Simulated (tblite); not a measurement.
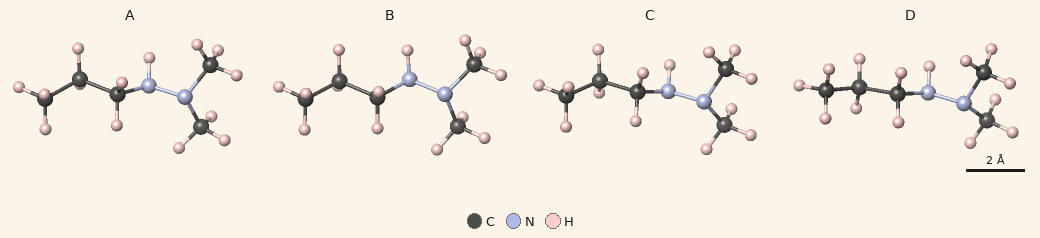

4 geometries from one relaxation of C$_{5}$H$_{14}$N$_{2}$, in shuffled order. A ball-and-stick model, seen at a tilt.

Level of theory: tblite 0.8.0, GFN2-xTB geometry optimisation, gas phase. 

**Order the frames from highest to lowest energy.**

B, A, C, D. They are steps 0, 37, 74, 131, at +22.2 kJ/mol, +10.2 kJ/mol, +3.95 kJ/mol relative to the last. Over 131 geometry steps the energy falls by 22.2 kJ/mol. The atom that moves furthest after the best rigid fit is an H atom (1.14 Å). By element the largest moves are H 1.14 Å, C 0.62 Å, N 0.51 Å. Among the contacts that change: N–N 1.461 → 1.414 Å, C–N 1.479 → 1.449 Å, C–H 1.108 → 1.093 Å, C–C 1.541 → 1.526 Å. Among the angles between lasting bonds that change: C–N–N 108.2° → 113.1°, C–N–H 106.7° → 110.5°, N–C–H 110.3° → 106.6°. Among other motions, groups turn about N–N by about 65°.

The GFN2-xTB geometry optimisation behind this (21 atoms in its input) took 0.82 s on one thread of Arm Neoverse V1, with a peak memory of 0.18 GiB. The host was shared, so the time is rough.
